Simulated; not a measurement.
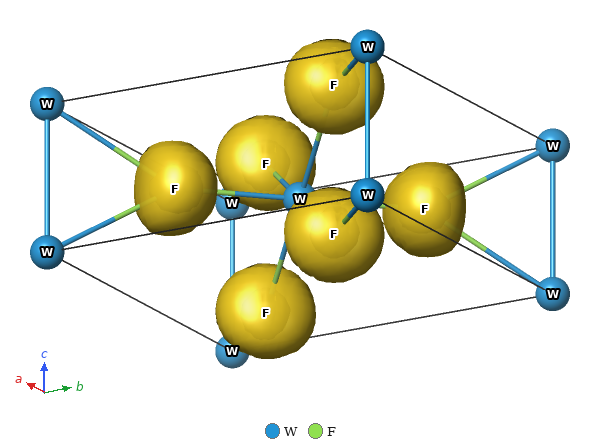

*WF2. Isosurface of the electron localisation function at 0.75 (yellow), seen at an oblique angle. Only the valence region is drawn (cores and ρ < 0.01 e/Å³ removed). Sticks mark near contacts.*

Space group P4₂/mnm; started from the rutile prototype, which need not be the ambient phase; not relaxed (largest force 1.2 eV/Å); computed pressure about 29 GPa in this cell; the program warned that a starting moment wasn't kept; spin-polarised, but the moments vanished.

All numbers below come from DFT PBE, scalar-relativistic, plane waves, PAW.

In a PAW calculation such maps are meaningful between the atoms, not at the nuclei.

Input file:

```
crystal:
  lattice:
    - [5.5902915651, 0.0, 0.0]
    - [0.0, 5.5902915651, 0.0]
    - [0.0, 0.0, 2.3555135426]
  atoms:
    - { symbol: W, position: [0.0, 0.0, 0.0], spin: 2.5 }
    - { symbol: W, position: [0.5, 0.5, 0.5], spin: 2.5 }
    - { symbol: F, position: [0.2463486688, 0.2463486688, 0.0] }
    - { symbol: F, position: [0.7536513312, 0.7536513312, 0.0] }
    - { symbol: F, position: [0.7463486688, 0.2536513312, 0.5] }
    - { symbol: F, position: [0.2536513312, 0.7463486688, 0.5] }
basis:
  ecutwfc: 420
kpoints:
  mp_grid: { grid: [6, 6, 14] }
hamiltonian:
  xc: pbe
scf:
  occupations: { method: gaussian, width: 0.1 }
  lower_state_search: "off"
output:
  forces: true
  stress: true
  eigenvalues: true
  populations: true
  write_density: true
  write_potential: true
  elf: true
  volumetric_format: npy
magnetization:
  spin_polarized: true
```

Command:

```sh
dft run input.yaml --threads 1 --pin off --max-ram 2560MiB --backend cpu --events-out ev --progress --plain --runs-dir out
```

Below, planes, directions and counts refer to the conventional cell (a = 5.59 Å, b = 5.59 Å, c = 2.36 Å, α = 90.00°, β = 90.00°, γ = 90.00°).

**Identify the bonds, lone pairs and shells in this picture.**

The surface consists of four regions wrapped around F (the valence shell of each), counted in one cell of 6 atoms. Any copies at cell faces, edges or corners count once.

Values along some short contacts:
W–F (1.95 Å): the ELF peaks at about 0.80 in the valence shell of F, 0.6 Å from its nucleus, and drops to about 0.10 between the two atoms: no localised pair shows between them. W–W (2.36 Å): the ELF is about 0.30 at the midpoint.

Cost: the PBE single point behind this (6 atoms in its input) took 1.8 min on one thread of AMD EPYC (Zen 3), with a peak memory of 0.56 GiB. The host was shared, and the program was a development build.
